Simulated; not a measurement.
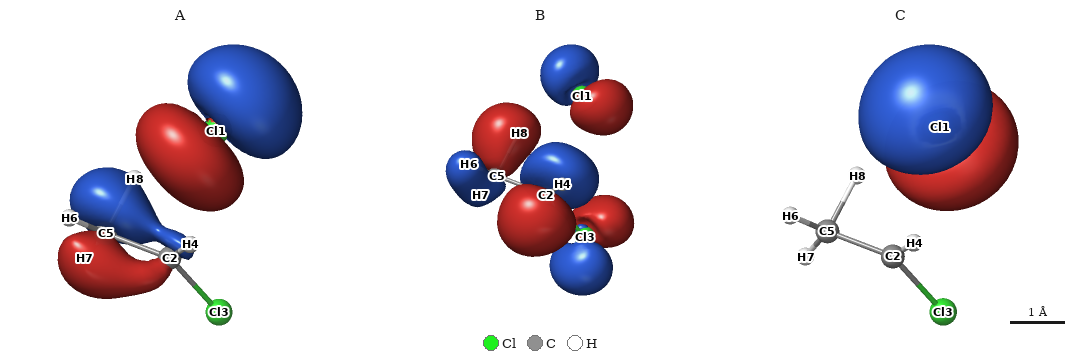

Cl···C2H4Cl. Three frontier orbitals at ±0.1 Å⁻³ᐟ² (blue and red are the two phases), in no order.

A transition-state structure; geometry: PBE0-D4/def2-TZVP.

All numbers below come from RKS PBE0-D4/def2-TZVPP.

| atom | x (Å) | y (Å) | z (Å) |
| --- | --- | --- | --- |
| Cl | -1.6542 | -0.9363 | 1.3039 |
| C | -0.3180 | 0.4378 | -0.5470 |
| Cl | -0.7760 | -0.2106 | -2.0120 |
| H | -0.9547 | 1.2337 | -0.1839 |
| C | 0.8265 | 0.0120 | 0.1409 |
| H | 1.2581 | 0.7469 | 0.8163 |
| H | 1.5184 | -0.6306 | -0.3917 |
| H | 0.0999 | -0.6528 | 0.8735 |

Which picture is the HOMO−1, the HOMO and the LUMO?

C is the HOMO−1 (−7.30 eV). Its weight (Hirshfeld) is mainly on Cl1 (about 95 %); largely a lone pair of Cl1. A is the HOMO (−6.99 eV). By Hirshfeld shares it lies mainly on Cl1 (about 75 %) and C5 (about 10 %); largely a lone pair of Cl1. B is the LUMO (−3.47 eV). Its weight (Hirshfeld) is mainly on C2 (about 45 %), Cl3 (about 15 %), Cl1 (about 15 %), C5 (about 10 %) and H8 (about 5 %).

What is the HOMO–LUMO gap?

3.52 eV between the orbital energies.

The PBE0-D4/def2-TZVPP run behind this (8 atoms in its input) took 2.1 s of wall time on 4 threads of Arm Neoverse V1. Launch command: `dft run in.yaml --threads 4 --pin off --events-out ev --progress --plain --max-ram 9574MiB`. The host was shared with other jobs. The program was a development build.
